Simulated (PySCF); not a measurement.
BH6F3: NMR shielding calculation

The run: NMR shielding calculation of BH6F3, SMILES B.F.F.F. Method and program: GIAO PBE0/pcSseg-2 NMR shielding, non-relativistic, gas phase (PySCF 2.14.0).

The geometry comes from this level: PBE0-D3(BJ)/def2-SVPD. Figures and captions count atoms from 1; the log counts them from 0 in places.

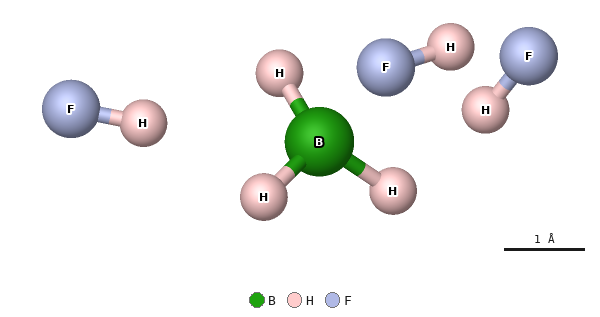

Figure 1. The input geometry (ball-and-stick view, seen at a tilt).

### Input file
```
{"job": {"kind": "nmr", "xc": "PBE0", "basis": "pcSseg-2"}, "charge": 0, "multiplicity": 1, "parts": [{"atoms": "0-3", "charge": 0, "multiplicity": 1}, {"atoms": "4-5", "charge": 0, "multiplicity": 1}, {"atoms": "6-7", "charge": 0, "multiplicity": 1}, {"atoms": "8-9", "charge": 0, "multiplicity": 1}]}
B      0.390041     0.149678     0.123476
H      0.174637     1.333214     0.232393
H     -0.234594    -0.521264     0.939421
H      0.528110    -0.331571    -0.974983
F      1.992264     0.030903     0.754295
H      2.056625    -0.881108     1.060459
F      1.400577    -2.237681     1.388740
H      0.554343    -1.870485     1.171977
F      0.345159     2.162417    -2.329321
H      0.354138     1.642885    -1.559074
```

The first line tells a small driver script what to run in PySCF; the rest is the geometry in Å.

Hardware: 1 CPU thread, shared host.

Launch command:
```bash
OMP_NUM_THREADS=1 python <driver script> task.json out
```

### The program's output
```
coarse grid: 8064 points
cycle   1  E = -327.6980920840  dE = -1.222e-01  |g| = 7.430e-01  |ddm| = 1.634e+00
cycle   2  E = -327.6441635951  dE =  5.393e-02  |g| = 1.001e+00  |ddm| = 7.688e-01
cycle   3  E = -327.7839271322  dE = -1.398e-01  |g| = 6.794e-02  |ddm| = 4.541e-01
cycle   4  E = -327.7847622171  dE = -8.351e-04  |g| = 1.701e-02  |ddm| = 4.136e-02
cycle   5  E = -327.7848107322  dE = -4.852e-05  |g| = 7.857e-03  |ddm| = 1.276e-02
cycle   6  E = -327.7848192044  dE = -8.472e-06  |g| = 1.600e-03  |ddm| = 3.368e-03
final grid: 78256 points
cycle   7  E = -327.7787962607  dE = -1.721e-04  |g| = 5.277e-03  |ddm| = 2.942e-02
cycle   8  E = -327.7787959814  dE =  2.793e-07  |g| = 5.366e-03  |ddm| = 4.146e-03
cycle   9  E = -327.7787997323  dE = -3.751e-06  |g| = 9.971e-04  |ddm| = 2.341e-03
cycle  10  E = -327.7787998688  dE = -1.366e-07  |g| = 1.286e-04  |ddm| = 4.695e-04
cycle  11  E = -327.7787998730  dE = -4.159e-09  |g| = 4.763e-05  |ddm| = 1.178e-04
cycle  12  E = -327.7787998735  dE = -5.163e-10  |g| = 1.076e-05  |ddm| = 3.141e-05
converged SCF energy = -327.7787998735

GIAO shielding tensors (ppm)
atom      isotropic    diamagn.    paramagn.     s11        s22        s33       span
  0 B       81.875     192.367    -110.491     44.201     58.543    142.882     98.681
  1 H       26.544      29.890      -3.346     22.991     26.853     29.789      6.798
  2 H       27.054      32.304      -5.250     22.669     25.511     32.981     10.311
  3 H       26.739      30.771      -4.031     22.740     26.897     30.581      7.841
  4 F      408.487     461.801     -53.314    351.795    364.652    509.014    157.219
  5 H       21.344      27.125      -5.782      6.019     12.758     45.253     39.234
  6 F      370.879     465.564     -94.685    339.750    351.286    421.601     81.851
  7 H       23.385      27.832      -4.448     12.145     17.991     40.017     27.872
  8 F      386.209     465.911     -79.702    328.485    351.473    478.667    150.182
  9 H       26.657      28.489      -1.832     16.228     18.251     45.492     29.264

== part 1 alone, relaxed ==
coarse grid: 2952 points
cycle   1  E = -26.5604867100  dE = -2.480e-01  |g| = 8.576e-02  |ddm| = 1.031e+00
cycle   2  E = -26.5628829505  dE = -2.396e-03  |g| = 2.707e-02  |ddm| = 1.285e-01
cycle   3  E = -26.5631231631  dE = -2.402e-04  |g| = 1.017e-02  |ddm| = 2.729e-02
cycle   4  E = -26.5631585301  dE = -3.537e-05  |g| = 4.389e-04  |ddm| = 8.510e-03
cycle   5  E = -26.5631586021  dE = -7.197e-08  |g| = 1.342e-05  |ddm| = 4.755e-04
final grid: 27328 points
cycle   6  E = -26.5665182735  dE = -2.153e-05  |g| = 1.884e-03  |ddm| = 1.161e-02
cycle   7  E = -26.5665189594  dE = -6.859e-07  |g| = 1.166e-03  |ddm| = 2.287e-03
cycle   8  E = -26.5665194184  dE = -4.590e-07  |g| = 3.545e-05  |ddm| = 8.916e-04
cycle   9  E = -26.5665194188  dE = -4.290e-10  |g| = 3.065e-06  |ddm| = 4.284e-05
converged SCF energy = -26.5665194188

GIAO shielding tensors (ppm)
atom      isotropic    diamagn.    paramagn.     s11        s22        s33       span
  0 B        2.447     192.178    -189.731    -66.780    -66.773    140.894    207.675
  1 H       23.081      28.974      -5.893     14.378     26.268     28.598     14.219
  2 H       23.081      28.974      -5.893     14.378     26.268     28.598     14.220
  3 H       23.082      28.974      -5.893     14.379     26.268     28.598     14.219

== part 2 alone, relaxed ==
coarse grid: 1712 points
cycle   1  E = -100.3581275800  dE = -3.814e-02  |g| = 4.992e-01  |ddm| = 6.681e-01
cycle   2  E = -100.3253555704  dE =  3.277e-02  |g| = 7.165e-01  |ddm| = 4.654e-01
cycle   3  E = -100.3976996216  dE = -7.234e-02  |g| = 2.269e-02  |ddm| = 2.548e-01
cycle   4  E = -100.3977689930  dE = -6.937e-05  |g| = 4.241e-03  |ddm| = 9.336e-03
cycle   5  E = -100.3977708074  dE = -1.814e-06  |g| = 2.701e-04  |ddm| = 1.312e-03
final grid: 16976 points
cycle   6  E = -100.3941209152  dE = -2.790e-05  |g| = 3.745e-03  |ddm| = 7.970e-03
cycle   7  E = -100.3941195848  dE =  1.330e-06  |g| = 4.812e-03  |ddm| = 2.653e-03
cycle   8  E = -100.3941226796  dE = -3.095e-06  |g| = 1.826e-04  |ddm| = 1.592e-03
cycle   9  E = -100.3941226836  dE = -3.939e-09  |g| = 1.527e-05  |ddm| = 6.189e-05
cycle  10  E = -100.3941226836  dE = -2.876e-11  |g| = 2.941e-06  |ddm| = 6.404e-06
converged SCF energy = -100.3941226836

GIAO shielding tensors (ppm)
atom      isotropic    diamagn.    paramagn.     s11        s22        s33       span
  0 F      410.886     463.822     -52.936    375.521    375.522    481.614    106.092
  1 H       29.189      29.665      -0.476     21.753     21.753     44.061     22.309
```

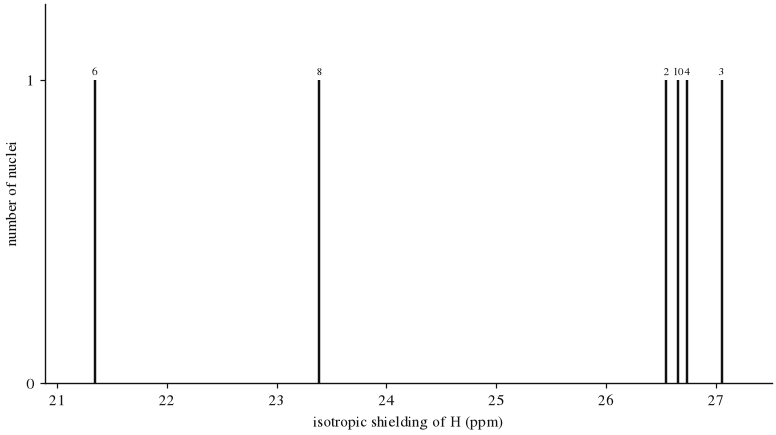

Figure 2. Isotropic shieldings of the hydrogen nuclei in this fixed geometry, labelled by atom number; shielding grows to the right, so chemical shift grows to the left. The least shielded is H6 (21.3 ppm), the most shielded H3 (27.1 ppm).

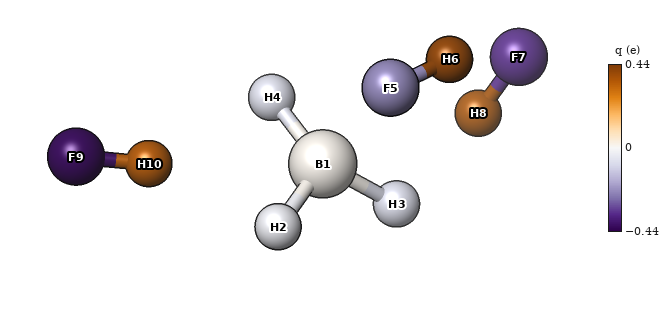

Figure 3. ESP-fitted charges, as the colour of each atom (ball-and-stick view, seen at a tilt; atoms are numbered from 1 in the order of the input). By element: B +0.02, H −0.08 to +0.41 and F −0.42 to −0.22 e.

### Key numbers

```csv
quantity,value
outcome,converged
total energy,−327.778800 hartree
HOMO,−10.01 eV
LUMO,−0.61 eV
dipole moment,4.09 D
"isotropic shielding, B",81.9 ppm
"isotropic shielding, H",21.3 to 27.1 ppm
"isotropic shielding, F",370.9 to 408.5 ppm
wall time,22 s
peak memory,0.9 GiB
```

Hardware: one thread of Arm Neoverse V1. The machine was shared with other jobs.
